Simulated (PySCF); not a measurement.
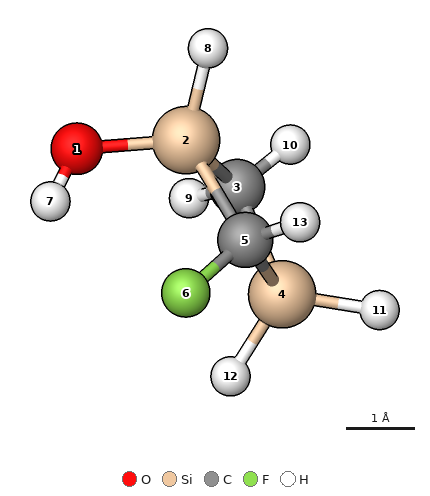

The structure as given in the input (ball-and-stick view, seen at a tilt; atoms are numbered from 1 in the order of the input).

**Spin–spin coupling calculation of C2H7FOSi2**

The run: spin–spin coupling calculation of C2H7FOSi2. Method and program: KT3/IGLO-II indirect spin-spin coupling, non-relativistic, IEF-PCM chloroform (PySCF 2.14.0).

The geometry comes from this level: GFN2-xTB. It belongs to a series of runs on one base structure; here: solvent chloroform; KT3/IGLO-II; guess huckel. Figures and captions count atoms from 1; the log counts them from 0 in places.

### The input
```
{"job": {"kind": "j", "xc": "KT3", "basis": "IGLO-II", "solvent": "chloroform", "scf": {"guess": "huckel"}}, "charge": 0, "multiplicity": 1}
O     -2.210937    -0.601697    -0.606946
Si    -1.176583     0.432987     0.094976
C      0.299109     0.971197    -1.008034
Si     1.550793    -0.153464    -0.086535
C      0.125450    -0.510950     1.175506
F     -0.176727    -1.870749     1.343492
H     -2.070998    -1.542760    -0.525169
H     -1.997229     1.454464     0.727038
H      0.180804     0.761931    -2.068010
H      0.536064     2.029064    -0.932737
H      2.710749     0.520869     0.496936
H      1.941749    -1.359185    -0.814200
H      0.283367    -0.131221     2.185956
```

The first line tells a small driver script what to run in PySCF; the rest is the geometry in Å.

Machine: 1 CPU thread, shared host.

Command:
```bash
OMP_NUM_THREADS=1 python <driver script> task.json out
```

### Output
```
final grid: 106688 points
cycle   1  E = -837.0135993869  dE =  3.803e+00  |g| = 5.304e+00  |ddm| = 5.258e+00
cycle   2  E = -824.6564041019  dE =  1.236e+01  |g| = 7.353e+00  |ddm| = 2.541e+01
cycle   3  E = -842.2139377785  dE = -1.756e+01  |g| = 1.364e+00  |ddm| = 2.515e+01
cycle   4  E = -841.8056452665  dE =  4.083e-01  |g| = 2.033e+00  |ddm| = 2.726e+00
cycle   5  E = -842.6395101911  dE = -8.339e-01  |g| = 1.340e-01  |ddm| = 1.760e+00
cycle   6  E = -842.6413066813  dE = -1.796e-03  |g| = 9.546e-02  |ddm| = 1.885e-01
cycle   7  E = -842.6431055385  dE = -1.799e-03  |g| = 3.471e-02  |ddm| = 1.084e-01
cycle   8  E = -842.6433810429  dE = -2.755e-04  |g| = 7.305e-03  |ddm| = 3.127e-02
cycle   9  E = -842.6433921627  dE = -1.112e-05  |g| = 2.178e-03  |ddm| = 7.486e-03
cycle  10  E = -842.6433931609  dE = -9.982e-07  |g| = 7.980e-04  |ddm| = 2.668e-03
cycle  11  E = -842.6433932780  dE = -1.171e-07  |g| = 3.171e-04  |ddm| = 9.303e-04
cycle  12  E = -842.6433933028  dE = -2.474e-08  |g| = 4.220e-05  |ddm| = 3.352e-04
cycle  13  E = -842.6433933032  dE = -4.200e-10  |g| = 1.046e-05  |ddm| = 5.515e-05
converged SCF energy = -842.6433933032

Indirect spin-spin couplings (Hz)
  i      j    bonds     total        FC       PSO       DSO        SD
  0 O    1 Si   1    -36.866   -30.643    -6.605     0.052     0.330
  0 O    2 C    2     -2.043    -1.924    -0.136     0.018         -
  0 O    3 Si   3      0.073     0.112    -0.063    -0.021     0.045
  0 O    4 C    2     -0.025    -0.031    -0.004     0.010         -
  0 O    5 F    3      2.954     2.926     0.131    -0.025    -0.079
  0 O    6 H    1    -88.213   -77.008   -10.692    -0.512         -
  0 O    7 H    2    -18.115   -18.223    -0.031     0.139         -
  0 O    8 H    3     -0.612    -0.611     0.022    -0.023         -
  0 O    9 H    3     -1.762    -1.825    -0.157     0.220         -
  0 O   12 H    3      0.047    -0.012    -0.164     0.223         -
  1 Si   2 C    1    -36.864   -37.201     1.363    -0.126    -0.900
  1 Si   3 Si   2     -2.991    -3.016    -0.204     0.019     0.210
  1 Si   4 C    1    -36.897   -35.179    -0.174    -0.158    -1.386
  1 Si   5 F    2     -9.847   -12.151     4.700    -0.021    -2.375
  1 Si   6 H    2      0.116    -0.805     0.535     0.491    -0.106
  1 Si   7 H    1   -245.375  -245.936     1.350    -0.419    -0.370
  1 Si   8 H    2      8.634     8.850    -0.058     0.041    -0.199
  1 Si   9 H    2      5.938     5.992     0.103     0.025    -0.183
  1 Si  10 H    3    -11.353   -11.570    -0.035     0.222     0.031
  1 Si  11 H    3     -2.058    -2.284     0.017     0.159     0.050
  1 Si  12 H    2      2.976     3.390    -0.212     0.015    -0.216
  2 C    3 Si   1    -32.980   -32.757     0.967    -0.104    -1.086
  2 C    4 C    2     26.782    26.832    -0.119     0.069         -
  2 C    5 F    3     12.409    14.124    -1.653    -0.210     0.148
  2 C    6 H    3     -0.418    -0.392     0.260    -0.286         -
  2 C    7 H    2     13.505    13.660     0.105    -0.260         -
  2 C    8 H    1    131.612   129.615     1.098     0.900         -
  2 C    9 H    1    125.228   123.129     1.208     0.891         -
  2 C   10 H    2      4.985     5.050     0.168    -0.233         -
  2 C   11 H    2      2.013     2.061     0.156    -0.204         -
  2 C   12 H    3      4.795     4.859     0.149    -0.213         -
  3 Si   4 C    1    -36.573   -35.259     0.179    -0.136    -1.357
  3 Si   5 F    2    -11.030   -11.866     3.224     0.016    -2.403
  3 Si   6 H    4      0.261     0.152     0.011     0.058     0.040
  3 Si   7 H    3    -11.734   -11.949    -0.102     0.278     0.039
  3 Si   8 H    2      6.943     7.058     0.003     0.095    -0.212
  3 Si   9 H    2      7.775     7.843     0.016     0.086    -0.171
  3 Si  10 H    1   -210.816  -211.201     0.946    -0.264    -0.297
  3 Si  11 H    1   -216.671  -217.044     0.972    -0.289    -0.310
  3 Si  12 H    2      3.847     4.036    -0.099     0.070    -0.160
  4 C    5 F    1   -287.192  -356.236    43.918     0.911    24.215
  4 C    6 H    3      1.683     1.712    -0.170     0.141         -
  4 C    7 H    2      8.189     8.205     0.139    -0.154         -
  4 C    8 H    3     11.947    12.082     0.119    -0.253         -
  4 C    9 H    3      1.316     1.402     0.040    -0.126         -
  4 C   10 H    2      5.547     5.565     0.084    -0.102         -
  4 C   11 H    2     -0.962    -0.913     0.051    -0.100         -
  4 C   12 H    1    143.376   143.003    -0.853     1.227         -
  5 F    7 H    3      1.381     1.550     0.963    -1.213     0.081
  5 F    8 H    4      8.122     8.895     0.470    -0.941    -0.301
  5 F    9 H    4     -3.540    -3.105     0.917    -1.435     0.083
  5 F   10 H    3      8.217     8.423     0.933    -1.175     0.037
  5 F   11 H    3     14.313    13.642     0.555     0.297    -0.181
  5 F   12 H    2     54.632    41.744    16.029    -0.542    -2.599
  6 H    7 H    3      7.348     7.871     2.764    -3.288         -
  6 H    8 H    4     -0.333    -0.205     0.531    -0.660         -
  6 H    9 H    4     -0.501    -0.188     1.715    -2.027         -
  6 H   10 H    5     -0.374    -0.051     1.004    -1.327         -
  6 H   12 H    4     -0.328    -0.103     1.068    -1.293         -
  7 H    8 H    3     -0.238     0.097     1.308    -1.642         -
  7 H    9 H    3      0.652     0.704     0.009    -0.060         -
  7 H   10 H    4      5.340     5.594     0.747    -1.001         -
  7 H   11 H    4      0.861     1.285     1.318    -1.742         -
  7 H   12 H    3      0.772     0.763     0.001     0.008         -
  8 H    9 H    2    -22.961   -23.326     2.215    -1.850         -
  8 H   10 H    3      3.391     3.727     1.341    -1.676         -
  8 H   11 H    3      6.714     6.731    -0.078     0.061         -
  8 H   12 H    4     -3.034    -2.754     1.591    -1.871         -
  9 H   10 H    3      5.234     5.262    -0.070     0.041         -
  9 H   11 H    3      5.606     5.985     1.574    -1.954         -
  9 H   12 H    4      4.044     4.168     0.534    -0.659         -
 10 H   11 H    2      9.712    10.314     1.495    -2.097         -
 10 H   12 H    3      3.174     3.142    -0.148     0.180         -
 11 H   12 H    3      2.948     3.313     1.483    -1.848         -
```

### Results in brief

```json
{"quantity": "outcome", "value": "converged"}
{"quantity": "total energy", "value": "−842.643393 hartree"}
{"quantity": "HOMO", "value": "−6.18 eV"}
{"quantity": "LUMO", "value": "−0.99 eV"}
{"quantity": "dipole moment", "value": "1.40 D"}
{"quantity": "wall time", "value": "21 s"}
{"quantity": "peak memory", "value": "0.82 GiB"}
```

Settings chosen away from the usual ones: solvent chloroform; KT3/IGLO-II; guess huckel.

Hardware: one thread of Arm Neoverse V1. The machine was shared with other jobs.
